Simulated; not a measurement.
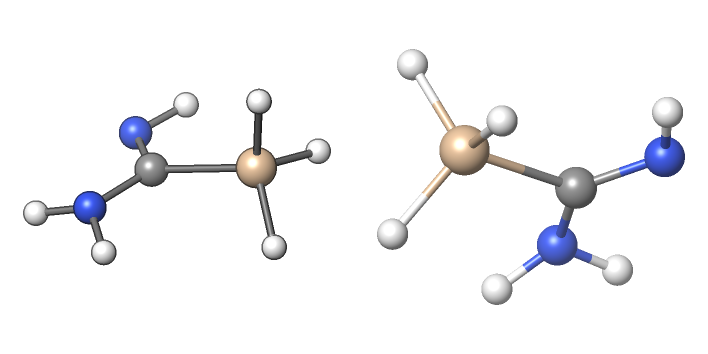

Two views of one molecule. Colours: hydrogen white, nitrogen blue, carbon grey, silicon light orange.

The computed structure is the end point of a PBE0-D4/def2-TZVP optimisation.

**Give the formula.**

CH6N2Si, 10 atoms: 1 carbon, 6 hydrogen, 2 nitrogen and 1 silicon.

**Count the bonded pairs by element.**

3 N–H, 3 Si–H, 2 C–N, 1 C–Si. Sticks follow a distance rule.

**Which point group does it belong to?**

C1.

**How many atoms are distinct by symmetry?**

10: 1 H, 1 N, 1 C, 1 Si, 1 N, 1 H, 1 H, 1 H, 1 H, 1 H.

Time and hardware: a run of the PBE0-D4/def2-TZVP calculation behind this (10 atoms in its input) took 25 s (wall time) on 4 threads of Arm Neoverse V1. The host was shared with other jobs. The program was a development build.
